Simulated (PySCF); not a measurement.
```yaml
atoms:
  - { symbol: O, position_ang: [2.1362, 0.6197, 1.3334] }
  - { symbol: B, position_ang: [1.5736, 0.4953, 0.1197] }
  - { symbol: O, position_ang: [2.2989, 0.3814, -0.9911] }
  - { symbol: O, position_ang: [0.1569, 0.5694, -0.0243] }
  - { symbol: C, position_ang: [-0.6493, -0.4731, -0.0168] }
  - { symbol: F, position_ang: [-0.7037, -1.0370, 1.2555] }
  - { symbol: F, position_ang: [-0.1955, -1.5065, -0.7786] }
  - { symbol: C, position_ang: [-2.0948, -0.1268, -0.3957] }
  - { symbol: F, position_ang: [-2.1363, 0.4858, -1.6074] }
  - { symbol: H, position_ang: [1.5482, 0.6820, 2.0861] }
  - { symbol: H, position_ang: [3.2498, 0.3953, -0.8771] }
  - { symbol: H, position_ang: [-2.5011, 0.5623, 0.3504] }
  - { symbol: H, position_ang: [-2.6829, -1.0478, -0.4542] }
```

Geometry: GFN2-xTB.

Theory: PBE0/pcSseg-1, SCF density, gas phase, non-relativistic in PySCF.

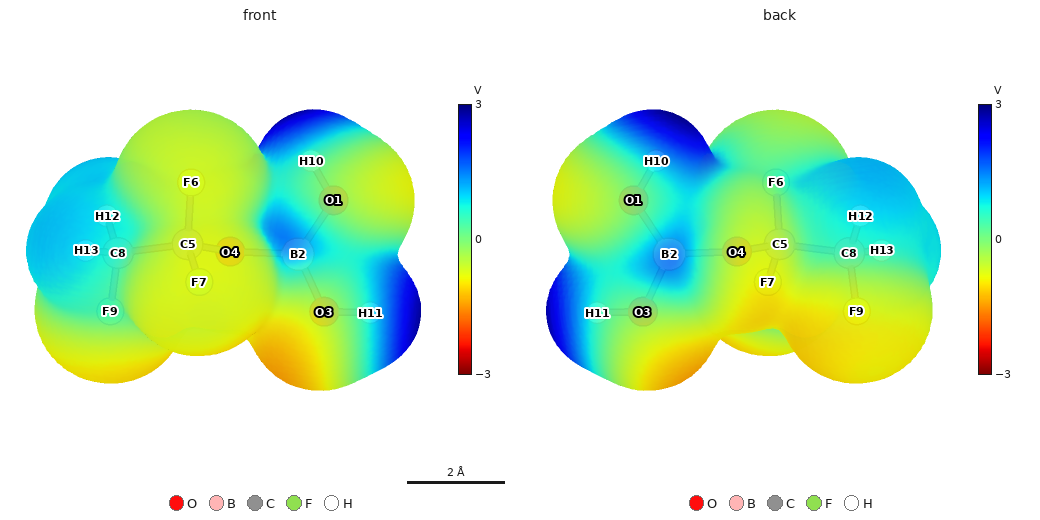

C$_{2}$H$_{4}$BF$_{3}$O$_{3}$. The molecular electrostatic potential painted on the density surface at 0.002 e/bohr³, seen from the front and from behind; red is negative and blue positive.

Q: Which sites attract a positive test charge, and which a negative one?

A: A positive charge is drawn to the negative regions and a negative charge to the positive ones. The most negative region (about −1.4 V) lies over O3, the most positive (about +2.8 V) over H10 and H11. O3 is a likely acceptor of a hydrogen bond.

Time and hardware: the PBE0/pcSseg-1 NMR shielding run behind this (13 atoms in its input) needed 20 s on one thread of Arm Neoverse V2, with a peak memory of 0.79 GiB. The host was shared with other jobs, which can slow a run.
